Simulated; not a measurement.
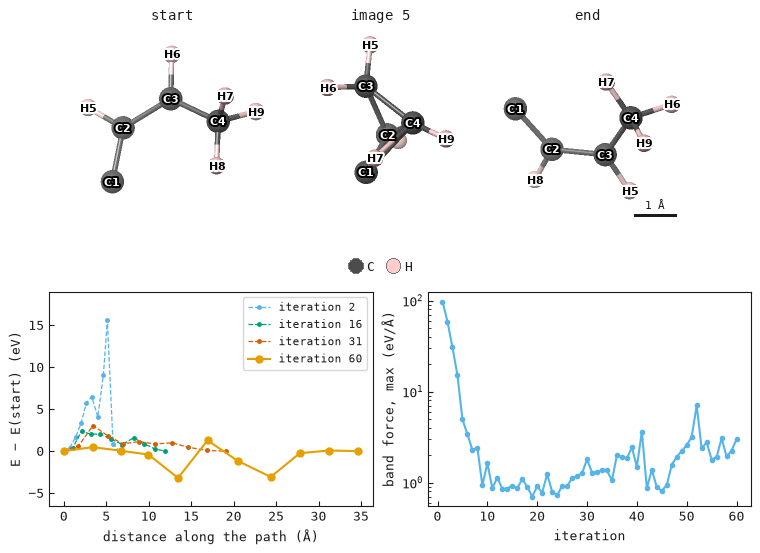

A search for the minimum-energy path of C$_{4}$H$_{5}$ (charge +1) by the nudged elastic band. Images are numbered from 0 (start) to 10 (end). The plot follows the band through its iterations. The picture is a ball-and-stick view, seen at a tilt.

Method: RKS PBE0-D4/def2-SVP. Settings: 9 movable images; climbing image; force threshold 0.03 eV/Å; iteration limit 60; starting path through a guess of the saddle point.

Question: How did the profile develop, and is the result final?

Answer: The result isn't final. The band hadn't converged when the run stopped after 60 iterations. The largest component of the band force went from 98 to 3 eV/Å. The barrier read from it is provisional: over the last two iterations the highest image moved from 1.26 eV to 1.28 eV. The first iteration put the highest image at 23.86 eV. Relative to the start the highest point is image 5 at +1.28 eV and the end lies at 0.00 eV, but the profile dips to −3.19 eV at image 4 on the way, so there may be more than one step; on an unconverged band the side maxima are provisional.

The run took 23 min on 1 thread of Arm Neoverse V1, on a shared host, peak memory 0.15 GiB.
